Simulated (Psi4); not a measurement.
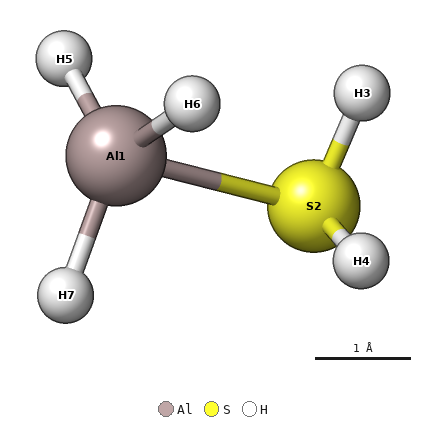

**Figure 1.** The structure as given in the input (ball-and-stick view, seen at an oblique angle; atoms are numbered from 1 in the order of the input). Sticks mark near contacts. Bond lengths as drawn: Al–H 1.56 to 1.58 Å, Al–S 2.47 Å and H–S 1.33 Å.

**Property calculation of AlH5S**

- system: AlH5S (Al(H2S)H3)
- method: CISD/def2-SVP, RHF (Psi4 1.11)

The geometry comes from this level: GFN2-xTB.

### The program's output
```
=> Loading Basis Set <=

    Name: DEF2-SVP
    Role: ORBITAL
    Keyword: BASIS

         ---------------------------------------------------------
                                   SCF
                              RHF Reference
                        1 Threads,   1525 MiB Core
         ---------------------------------------------------------

  ==> Geometry <==

    Molecular point group: c1
    Full point group: C1

    Geometry (in Angstrom), charge = 0, multiplicity = 1:

       Center              X                  Y                   Z               Mass
    ------------   -----------------  -----------------  -----------------  -----------------
         AL           0.003649906232    -0.009969100419    -1.306925237977    26.981538530000
         S            0.025679906232    -0.039939100419     1.163574762023    31.972071174400
         H            0.386449906232     1.242130899581     1.189944762023     1.007825032230
         H           -1.271630093768     0.261310899581     1.181064762023     1.007825032230
         H            1.555999906232     0.024810899581    -1.483975237977     1.007825032230
         H           -0.792290093768     1.351260899581    -1.341595237977     1.007825032230
         H           -0.790910093768    -1.345599100419    -1.469425237977     1.007825032230

  Running in c1 symmetry.

  Rotational constants: A =      1.55512  B =      0.16261  C =      0.16207 [cm^-1]
  Rotational constants: A =  46621.33688  B =   4874.82148  C =   4858.69772 [MHz]
  Nuclear repulsion =   85.549490768182579

  Charge       = 0
  Multiplicity = 1
  Electrons    = 34
  Nalpha       = 17
  Nbeta        = 17

  ==> Algorithm <==

  SCF Algorithm Type is PK.
  DIIS enabled.
  MOM disabled.
  Fractional occupation disabled.
  Guess Type is SAD.
  Energy threshold   = 1.00e-08
  Density threshold  = 1.00e-08
  Integral threshold = 1.00e-12

  ==> Primary Basis <==

  -AO BASIS SET INFORMATION:
    Name                   = DEF2-SVP
    Blend                  = DEF2-SVP
    Total number of shells = 31
    Number of primitives   = 61
    Number of AO           = 63
    Number of SO           = 61
    Maximum AM             = 2
    Spherical Harmonics    = TRUE

  -Contraction Scheme:
    Atom   Type   All Primitives // Shells:
   ------ ------ --------------------------
       1    AL     10s 7p 1d // 4s 3p 1d
       2     S     10s 7p 1d // 4s 3p 1d
       3     H     4s 1p // 2s 1p
       4     H     4s 1p // 2s 1p
       5     H     4s 1p // 2s 1p
       6     H     4s 1p // 2s 1p
       7     H     4s 1p // 2s 1p

  ==> Integral Setup <==

  Using in-core PK algorithm.
   Calculation information:
      Number of atoms:                   7
      Number of AO shells:              31
      Number of primitives:             61
      Number of atomic orbitals:        63
      Number of basis functions:        61

      Integral cutoff                 1.00e-12
      Number of threads:                 1

  Performing in-core PK
  Using 3577772 doubles for integral storage.
  We computed 119006 shell quartets total.
  Whereas there are 123256 unique shell quartets.

  ==> DiskJK: Disk-Based J/K Matrices <==

    J tasked:                  Yes
    K tasked:                  Yes
    wK tasked:                  No
    Memory [MiB]:             1144
    Schwarz Cutoff:          1E-12

  Minimum eigenvalue in the overlap matrix is 1.8081648370E-02.
  Reciprocal condition number of the overlap matrix is 3.9891254433E-03.
    Using symmetric orthogonalization.

  ==> Pre-Iterations <==

  SCF Guess: Superposition of Atomic Densities via on-the-fly atomic UHF (no occupation information).

   -------------------------
    Irrep   Nso     Nmo
   -------------------------
     A         61      61
   -------------------------
    Total      61      61
   -------------------------

  ==> Iterations <==

                        Total Energy        Delta E     RMS |[F,P]|

   @RHF iter SAD:  -641.63086914717360   -6.41631e+02   0.00000e+00
   @RHF iter   1:  -642.09262823108168   -4.61759e-01   3.12479e-03 DIIS/ADIIS
   @RHF iter   2:  -642.12994788038441   -3.73196e-02   8.89855e-04 DIIS/ADIIS
   @RHF iter   3:  -642.13295769011972   -3.00981e-03   2.64520e-04 DIIS/ADIIS
   @RHF iter   4:  -642.13336204468283   -4.04355e-04   5.33833e-05 DIIS
   @RHF iter   5:  -642.13337768942642   -1.56447e-05   9.23216e-06 DIIS
   @RHF iter   6:  -642.13337805390233   -3.64476e-07   2.22328e-06 DIIS
   @RHF iter   7:  -642.13337808011772   -2.62154e-08   3.82300e-07 DIIS
   @RHF iter   8:  -642.13337808105075   -9.33028e-10   7.65735e-08 DIIS
   @RHF iter   9:  -642.13337808108747   -3.67208e-11   1.46785e-08 DIIS
   @RHF iter  10:  -642.13337808108849   -1.02318e-12   3.97107e-09 DIIS
  Energy and wave function converged.

  ==> Post-Iterations <==

    Orbital Energies [Eh]
    ---------------------

    Doubly Occupied:

       1A    -91.993344     2A    -58.410543     3A     -9.029603
       4A     -6.717097     5A     -6.716055     6A     -6.714575
       7A     -4.849458     8A     -3.168438     9A     -3.165591
      10A     -3.165541    11A     -1.050411    12A     -0.648454
      13A     -0.584537    14A     -0.551407    15A     -0.440747
      16A     -0.409082    17A     -0.404946

    Virtual:

      18A      0.108428    19A      0.136295    20A      0.136690
      21A      0.185499    22A      0.191602    23A      0.246784
      24A      0.276539    25A      0.438498    26A      0.443605
      27A      0.461232    28A      0.462630    29A      0.552960
      30A      0.587046    31A      0.604579    32A      0.640256
      33A      0.690013    34A      0.700592    35A      0.740449
      36A      0.793245    37A      0.861258    38A      0.871107
      39A      0.955364    40A      0.990493    41A      1.019369
      42A      1.117089    43A      1.132772    44A      1.167863
      45A      1.266059    46A      1.290706    47A      1.686322
      48A      1.704634    49A      1.733008    50A      1.863606
      51A      1.869979    52A      1.886363    53A      1.897031
      54A      1.943968    55A      1.977162    56A      1.987437
      57A      2.230926    58A      2.440559    59A      2.502641
      60A      2.517485    61A      2.541509

    Final Occupation by Irrep:
              A
    DOCC [    17 ]
    NA   [    17 ]
    NB   [    17 ]

  @RHF Final Energy:  -642.13337808108849

   => Energetics <=

    Nuclear Repulsion Energy =             85.5494907681825794
    One-Electron Energy =               -1059.3260807919025410
    Two-Electron Energy =                 331.6432119426315808
    Total Energy =                       -642.1333780810884946

Computation Completed

Properties will be evaluated at   0.000000,   0.000000,   0.000000 [a0]

Properties computed using the SCF density matrix

 Multipole Moments:

 ------------------------------------------------------------------------------------
     Multipole            Electronic (a.u.)      Nuclear  (a.u.)        Total (a.u.)
 ------------------------------------------------------------------------------------

 L = 1.  Multiply by 2.5417464519 to convert [e a0] to [Debye]
 Dipole X            :          0.6161584           -0.8580362           -0.2418778
 Dipole Y            :         -1.0298379            1.4461896            0.4163517
 Dipole Z            :          1.8192828           -0.5609049            1.2583779
 Magnitude           :                                                    1.3473561

 ------------------------------------------------------------------------------------

	total time  =          1 seconds =       0.02 minutes
 MINTS: Wrapper to libmints.

   Calculation information:
      Number of threads:                 1
      Number of atoms:                   7
      Number of AO shells:              31
      Number of SO shells:              31
      Number of primitives:             61
      Number of atomic orbitals:        63
      Number of basis functions:        61

      Number of irreps:                  1
      Integral cutoff                 1.00e-12
      Number of functions per irrep: [  61 ]

 OEINTS: Overlap, kinetic, potential, dipole, and quadrupole integrals
         stored in file 35.

      Computing two-electron integrals...done
      Computed 1680768 non-zero two-electron integrals.
        Stored in file 33.

        ==> Transform all two-electron integrals <==

	Presorting SO-basis two-electron integrals.
	Sorting File: SO Ints (nn|nn) nbuckets = 1
	Constructing frozen core operators
	Starting first half-transformation.
	h = 0; memfree         = 199993678
	h = 0; rows_per_bucket = 1891
	h = 0; rows_left       = 0
	h = 0; nbuckets        = 1
	Sorting half-transformed integrals.
	First half integral transformation complete.
	Starting second half-transformation.
	h = 0; memfree         = 199993678
	h = 0; rows_per_bucket = 1326
	h = 0; rows_left       = 0
	h = 0; nbuckets        = 1
	Two-electron integral transformation complete.

	total time  =          0 seconds =       0.00 minutes

        **********************************************************
        *                                                        *
        *                   CCSD Integral Sort                   *
        *                                                        *
        **********************************************************

        CC integral sort will use                     44.87 mb

        Number of (ab|cd) temporary files:                2
        Number of (ab|ci) temporary files:                3
        Starting temporary file number:                 270

        Initial sort........done.

        Sort (IJ|KL)........done.
        Sort (IJ|KA) 1/2....done.
        Sort (IJ|KA) 2/2....done.
        Sort (IA|JB)........done.
        Sort (IJ|AB)........done.
        Sort (IA|BC) 1/3....done.
        Sort (IA|BC) 2/3....done.
        Sort (IA|BC) 3/3....done.
        Sort (AB|CD) 1/2....done.
        Sort (AB|CD) 2/2....done.

	total time  =          0 seconds =       0.00 minutes

        *******************************************************
        *                                                     *
        *                        CISD                         *
        *      Singles Doubles Configuration Interaction      *
        *                                                     *
        *                                                     *
        *******************************************************

  ==> Input parameters <==

        Freeze core orbitals?                 yes
        Use frozen natural orbitals?           no
        r_convergence:                  1.000e-07
        e_convergence:                  1.000e-06
        Number of DIIS vectors:                 8
        Number of frozen core orbitals:        10
        Number of active occupied orbitals:     7
        Number of active virtual orbitals:     44
        Number of frozen virtual orbitals:      0

  ==> Memory <==

        available memory =                           1525.88 mb
        minimum memory requirements for QCISD =         2.21 mb
        (T) algorithm:                                  1.58 mb (low-memory)
        memory requirements for QCISD(T) =              1.58 mb

  ==> Define tiling <==

        v(ab,cd) diagrams will be evaluated in   1 blocks.
        v(ab,ci) diagrams will be evaluated in   1 blocks over ov2.
        v(ab,ci) diagrams will be evaluated in   1 blocks over ov.

  Allocate cpu memory (     9.69 mb).....done.
  Initialize cpu memory..................done.

  Begin CISD iterations

   Iter  DIIS          Energy       d(Energy)          |d(T)|     time
      0   0 1   -0.2275290472   -0.2275290472    0.2787121485        0
      1   1 1   -0.2417093811   -0.0141803339    0.0378683307        0
      2   2 1   -0.2467313194   -0.0050219383    0.0116845076        0
      3   3 1   -0.2472208323   -0.0004895129    0.0025735336        0
      4   4 1   -0.2472435127   -0.0000226804    0.0006167413        0
      5   5 1   -0.2472447749   -0.0000012622    0.0001440640        1
      6   6 1   -0.2472448411   -0.0000000662    0.0000385241        0
      7   7 1   -0.2472448462   -0.0000000051    0.0000109391        0
      8   8 1   -0.2472448467   -0.0000000004    0.0000028062        0
      9   8 2   -0.2472448467   -0.0000000000    0.0000007367        0
     10   8 3   -0.2472448467   -0.0000000000    0.0000002058        0
     11   8 4   -0.2472448467   -0.0000000000    0.0000000574        0

  CISD iterations converged!

  CISD variational energy:      -0.247244846687
  CISD transition energy:       -0.247244844051

        OS SCS-MP2 correlation energy:          -0.227662027880
        SS SCS-MP2 correlation energy:          -0.012603563533
        SCS-MP2 correlation energy:             -0.240265591413
      * SCS-MP2 total energy:                 -642.373643672501

        OS MP2 correlation energy:              -0.189718356567
        SS MP2 correlation energy:              -0.037810690598
        MP2 correlation energy:                 -0.227529047165
      * MP2 total energy:                     -642.360907128253

        OS CISD correlation energy:             -0.211908697154
        SS CISD correlation energy:             -0.035336146898
        CISD correlation energy:                -0.247244846687
      * CISD total energy:                    -642.380622927775

  Total time for CISD iterations:       0.11 s (user)
                                        0.04 s (system)
                                           1 s (total)

  Time per iteration:                   0.01 s (user)
                                        0.00 s (system)
                                        0.09 s (total)

	total time  =          1 seconds =       0.02 minutes

Properties will be evaluated at   0.000000,   0.000000,   0.000000 [a0]

Properties computed using the CISD density matrix

  Mulliken Charges: (a.u.)
   Center  Symbol    Alpha    Beta     Spin     Total
       1    AL     6.18650  6.18650  0.00000  0.62699
       2     S     8.01159  8.01159  0.00000 -0.02317
       3     H     0.44367  0.44367  0.00000  0.11266
       4     H     0.44353  0.44353  0.00000  0.11294
       5     H     0.63471  0.63471  0.00000 -0.26942
       6     H     0.64505  0.64505  0.00000 -0.29011
       7     H     0.63495  0.63495  0.00000 -0.26990

   Total alpha = 17.00000, Total beta = 17.00000, Total charge =  0.00000

  Lowdin Charges: (a.u.)
   Center  Symbol    Alpha    Beta     Spin     Total
       1    AL     6.39369  6.39369  0.00000  0.21262
       2     S     7.82174  7.82174  0.00000  0.35652
       3     H     0.49610  0.49610  0.00000  0.00780
       4     H     0.49596  0.49596  0.00000  0.00808
       5     H     0.59534  0.59534  0.00000 -0.19067
       6     H     0.60172  0.60172  0.00000 -0.20343
       7     H     0.59546  0.59546  0.00000 -0.19091

  Total alpha = 17.00000, Total beta = 17.00000, Total charge = -0.00000
  ==> Computing MBIS Charges <==

  Electron Count from Grid (Expected Number): 33.99999 (34.00000)
  Difference: -0.00001

  MBIS Charges: (a.u.)
   Center  Symbol  Z      Pop.       Charge
      1      AL   13   11.700946    1.299054
      2       S   16   16.221547   -0.221547
      3       H    1    0.803996    0.196004
      4       H    1    0.803895    0.196105
      5       H    1    1.483492   -0.483492
      6       H    1    1.502392   -0.502392
      7       H    1    1.483726   -0.483726

  MBIS Dipoles: [e a0]
   Center  Symbol  Z        X           Y           Z
      1      AL   13    0.004304   -0.007659   -0.058153
      2       S   16    0.088138   -0.147924    0.173041
      3       H    1    0.024653    0.074935    0.000344
      4       H    1   -0.077605    0.014476   -0.000229
      5       H    1    0.174904   -0.000141   -0.000318
      6       H    1   -0.087715    0.150314    0.011955
      7       H    1   -0.085656   -0.152254    0.001824

  MBIS Quadrupoles: [e a0^2]
   Center  Symbol  Z      XX        XY        XZ        YY        YZ        ZZ
      1      AL   13   -5.5671   -0.0120    0.0288   -5.5527   -0.0459   -5.2424
      2       S   16   -9.5604    0.2040   -0.0543   -9.7869    0.0978   -10.6910
      3       H    1   -0.4423   -0.0023   -0.0029   -0.4426   -0.0020   -0.4662
      4       H    1   -0.4445   -0.0012    0.0033   -0.4404    0.0017   -0.4663
      5       H    1   -1.3823    0.0012    0.0102   -1.4578   -0.0020   -1.4128
      6       H    1   -1.4847   -0.0318   -0.0076   -1.4488    0.0131   -1.4559
      7       H    1   -1.4388    0.0328   -0.0035   -1.4019   -0.0104   -1.4122

  MBIS Octupoles: [e a0^3]
   Center  Symbol  Z      XXX       XXY       XXZ       XYY       XYZ       XZZ       YYY       YYZ       YZZ       ZZZ
      1      AL   13    0.0653   -0.0549    0.2476    0.0707    0.0199    0.0116   -0.1639    0.2266   -0.0313   -1.1559
      2       S   16    1.3879   -0.4327    0.5736   -0.3087    0.0315   -0.0268   -1.3764    0.5288    0.0491    2.1382
      3       H    1    0.0549    0.0350    0.0033    0.0115    0.0002    0.0158    0.0933    0.0018    0.0469    0.0184
      4       H    1   -0.1032   -0.0017    0.0024   -0.0414    0.0007   -0.0488    0.0054    0.0025    0.0088    0.0176
      5       H    1    0.2895   -0.0051    0.0018    0.1594    0.0015    0.1510   -0.0189    0.0404   -0.0000    0.0388
      6       H    1   -0.2187    0.0982    0.0354   -0.0106    0.0207   -0.0757    0.2967    0.0117    0.1292    0.0231
      7       H    1   -0.1955   -0.1031    0.0342   -0.0026   -0.0164   -0.0741   -0.2993    0.0108   -0.1315    0.0452

  MBIS Radial Moments:
   Center  Symbol  Z      [a0^2]      [a0^3]      [a0^4]
      1      AL   13   16.362149   47.079541   177.648083
      2       S   16   30.038267   77.133576   238.805886
      3       H    1    1.351166    2.454335    5.319572
      4       H    1    1.351094    2.454673    5.321902
      5       H    1    4.252892   10.185917   29.064368
      6       H    1    4.389461   10.636855   30.732321
      7       H    1    4.252873   10.185377   29.062472

  MBIS Valence Widths: [a0]
   Center  Symbol  Z     Width
      1      AL   13    0.716823
      2       S   16    0.575990
      3       H    1    0.379926
      4       H    1    0.379923
      5       H    1    0.493530
      6       H    1    0.497795
      7       H    1    0.493488

  MBIS Valence Charges: (a.u.)
   Center  Symbol  Z     Charge
      1      AL   13   -2.182776
      2       S   16   -7.479171
      3       H    1   -0.803996
      4       H    1   -0.803895
      5       H    1   -1.483492
      6       H    1   -1.502392
      7       H    1   -1.483726

  Mayer Bond Indices:

  Irrep: 1 Size: 7 x 7

                 1                   2                   3                   4                   5

    1     0.00000000000000     0.33134786179901    -0.00014336057283    -0.00020114991583     0.87308050533988
    2     0.33134786179901     0.00000000000000     0.92216346182302     0.92219608977223    -0.00111812582777
    3    -0.00014336057283     0.92216346182302     0.00000000000000     0.00047900195312    -0.00057487586661
    4    -0.00020114991583     0.92219608977223     0.00047900195312     0.00000000000000     0.00106603102250
    5     0.87308050533988    -0.00111812582777    -0.00057487586661     0.00106603102250     0.00000000000000
    6     0.85534524108894     0.00023354419079    -0.00121576051380    -0.00124893495924     0.00037947958792
    7     0.87256100697628    -0.00111641178126     0.00113306609777    -0.00063237830590     0.00039957839404

                 6                   7

    1     0.85534524108894     0.87256100697628
    2     0.00023354419079    -0.00111641178126
    3    -0.00121576051380     0.00113306609777
    4    -0.00124893495924    -0.00063237830590
    5     0.00037947958792     0.00039957839404
    6     0.00000000000000     0.00036063663590
    7     0.00036063663590     0.00000000000000

  Atomic Valences:

 #  #
 Irrep: 1
      1:    2.931990104715450
      2:    2.173706419976015
      3:    0.921841532920663
      4:    0.921658659566873
      5:    0.873232592649967
      6:    0.853854206030501
      7:    0.872705498016817

  Natural Orbital Occupations:

  Total Occupations:
  HONO-2 :   15  A    1.966
  HONO-1 :   16  A    1.966
  HONO-0 :   17  A    1.963
  LUNO+0 :   18  A    0.026
  LUNO+1 :   19  A    0.022
  LUNO+2 :   20  A    0.017
  LUNO+3 :   21  A    0.013
```

### Standard output
```
cisd/def2-SVP energy: -642.3806229278 Eh
```

The run was set up as follows.

### Input file (run.py)
```python
import psi4

psi4.set_memory(1600000000)
psi4.set_num_threads(1)
psi4.core.set_output_file('alh5s.out', False)

geom = psi4.geometry("""
0 1
Al     0.129800    -0.221970    -1.011590
S      0.151830    -0.251940     1.458910
H      0.512600     1.030130     1.485280
H     -1.145480     0.049310     1.476400
H      1.682150    -0.187190    -1.188640
H     -0.666140     1.139260    -1.046260
H     -0.664760    -1.557600    -1.174090
symmetry c1
""")

psi4.set_options({
    'reference': 'rhf',
    'scf_type': 'pk',
    'freeze_core': True,
    'opdm': True,
    'print': 2,
})

result, w = psi4.energy('cisd/def2-SVP', return_wfn=True)
psi4.oeprop(w, 'NO_OCCUPATIONS', 'MBIS_CHARGES', 'MULLIKEN_CHARGES', 'LOWDIN_CHARGES', 'MAYER_INDICES', title='CISD')
print(f'cisd/def2-SVP energy: {result:.10f} Eh')
```

Launched with:
```bash
python run.py
```

### Results in brief

- outcome: converged
- total energy: −642.380623 hartree
- SCF energy: −642.133378 hartree
- MP2 energy: −642.360907 hartree
- correlation energy: −0.247245 hartree
- basis functions: 61
- hardware: 1 thread of AMD EPYC (Zen 5), 16 GiB of memory available, shared host
- wall time: 5.7 s
- peak memory: 0.27 GiB

### Notes

Settings noted for this run: print set to 2.
